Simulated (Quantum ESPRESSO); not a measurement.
**HfTi$_{2}$: relaxation of cell and atoms**

System: HfTi$_{2}$ (P-3m1, 3 atoms in the cell).
Method: Kohn-Sham DFT of a periodic cell, PBE, SPMS 1.0 PBE, no spin polarisation (Quantum ESPRESSO 7.5).

The structure was made by swapping elements on the sites of another compound; it need not be a known phase.

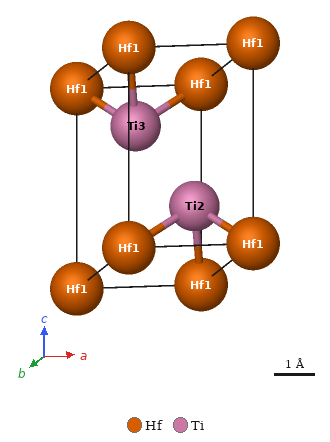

**Figure 1.** The input geometry (ball-and-stick view of the cell of the calculation, seen at an oblique angle; atoms are numbered from 1 in the order of the input). An atom can appear more than once, as a periodic image.

The input
```python
import numpy as np
from ase.calculators.espresso import Espresso, EspressoProfile
from ase.io import read

atoms = read('POSCAR')

input_data = {
    'control': {'calculation': 'scf', 'prefix': 'pwscf', 'outdir': './tmp', 'tprnfor': True, 'tstress': True, 'disk_io': 'low'},
    'system': {'ecutwfc': 70.0, 'nbnd': 26, 'occupations': 'smearing', 'smearing': 'fd', 'degauss': 0.00999582},
    'electrons': {'conv_thr': 6e-10, 'electron_maxstep': 120, 'mixing_beta': 0.5},
}
pseudopotentials = {'Ti': '22_Ti_12_2.0_2.8_pbe_n_v1.0.upf', 'Hf': '72_Hf_12_2.3_3.0_pbe_n_v1.0.upf'}
profile = EspressoProfile(command='pw.x', pseudo_dir='pseudo')
dft = Espresso(profile=profile, input_data=input_data, pseudopotentials=pseudopotentials, kpts=(6, 6, 3), koffset=(0, 0, 0))
atoms.calc = dft

from ase.optimize import BFGS
from ase.filters import FrechetCellFilter
done = BFGS(FrechetCellFilter(atoms), trajectory='opt.traj').run(fmax=0.02, steps=30)
print('converged', done)
print('cell (A)', np.round(atoms.cell.cellpar(), 5))
print(f'energy {atoms.get_potential_energy():.8f} eV')
print('forces (eV/A)')
print(np.round(atoms.get_forces(), 6))
print('stress (eV/A^3, Voigt)')
print(np.round(atoms.get_stress(), 8))
print(f'Fermi level {dft.get_fermi_level():.4f} eV')
```

File POSCAR
```
HfTi2
1.0
    3.1454652100      0.0000000000      0.0000000000
   -1.5727326000      2.7240527800      0.0000000000
    0.0000000000      0.0000000000      5.4114994700
Hf Ti
1 2
Direct
    0.0000000000      0.0000000000      0.0000000000
    0.6666666700      0.3333333300      0.2628000100
    0.3333333300      0.6666666700      0.7371999900
```

Run as:
```bash
OMP_NUM_THREADS=1 python run.py
```

Output
```
Step          Energy          fmax
BFGS:    0    -4723.105267        7.485793
BFGS:    1    -4725.455993        5.425392
BFGS:    2    -4727.803608        2.490287
BFGS:    3    -4728.319974        1.335118
BFGS:    4    -4728.384907        1.188049
BFGS:    5    -4728.688749        1.449666
BFGS:    6    -4728.973601        1.865329
BFGS:    7    -4729.168595        0.909754
BFGS:    8    -4729.213308        0.564570
BFGS:    9    -4729.235868        0.117410
BFGS:   10    -4729.236683        0.099630
BFGS:   11    -4729.237422        0.055819
BFGS:   12    -4729.237724        0.018879
converged True
cell (A) [  3.01404   3.01404   7.34831  90.       90.      120.     ]
energy -4729.23772419 eV
forces (eV/A)
[[ 0.       -0.       -0.      ]
 [-0.        0.        0.009744]
 [ 0.       -0.       -0.009744]]
stress (eV/A^3, Voigt)
[-0.00097967 -0.00097967 -0.00075748 -0.          0.          0.        ]
Fermi level 13.5643 eV
```

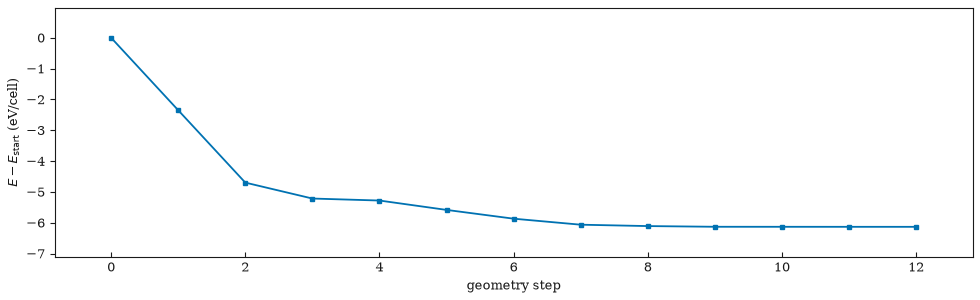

**Figure 2.** Progress of the relaxation, step by step (steps are counted from 0).

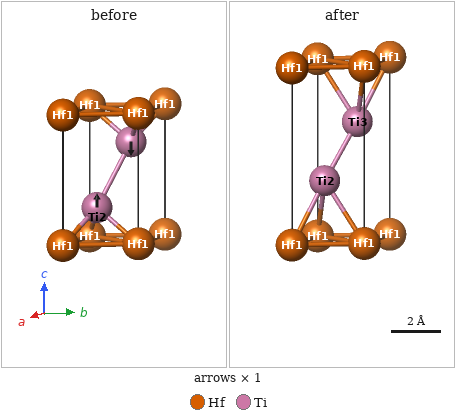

**Figure 3.** Before (left) and after (right) the relaxation, at one scale (ball-and-stick view of the cell of the calculation, seen slightly off an axis). The black arrows give the displacements (without the part carried along by the change of the cell), at true length. The energy falls by 6.132 eV per cell of the calculation in 12 geometry steps. The largest force component goes from 7.5 to 0.0097 eV/Å. The largest moves relative to the cell, 0.59 Å, are those of Ti2 and Ti3. Hf stays in place. The drawn cell changes as follows: a = b 3.145 → 3.014 Å (−4.2 %), c 5.411 → 7.348 Å (+35.8 %); the volume changes by +24.7 %. Distances before and after: Hf1–Ti2 2.307 → 3.065 Å, Ti2–Ti3 3.145 → 2.885 Å, Hf1–Hf1 3.145 → 3.014 Å, Ti2–Ti2 3.145 → 3.014 Å. The space group stays P-3m1 (No. 164). (Atoms are counted from 1 in the order of the input.)

Summary

```json
{"quantity": "outcome", "value": "converged"}
{"quantity": "space group (tolerance 0.01 Å)", "value": "P-3m1 (164)"}
{"quantity": "electrons treated", "value": "36"}
{"quantity": "free energy", "value": "−4729.2381 eV"}
{"quantity": "Fermi energy", "value": "13.564 eV"}
{"quantity": "gap on the k-point mesh", "value": "none (metallic)"}
{"quantity": "pressure", "value": "0.15 GPa"}
{"quantity": "final volume", "value": "57.81 Å³"}
{"quantity": "largest force (length of the vector) at the end", "value": "0.010 eV/Å"}
{"quantity": "final cell", "value": "a = 3.014 Å, b = 3.014 Å, c = 7.348 Å, α = 90.00°, β = 90.00°, γ = 120.00°"}
{"quantity": "hardware", "value": "1 thread of AMD EPYC (Zen 5), 16 GiB of memory available, shared host"}
{"quantity": "wall time", "value": "3.1 min"}
{"quantity": "peak memory", "value": "0.11 GiB"}
```

Remarks

Further notes kept with the run: SCF correction compared to forces is large. Points of doubt noted for this run: coarse mesh. Spin–orbit coupling is left out, which matters for Hf.
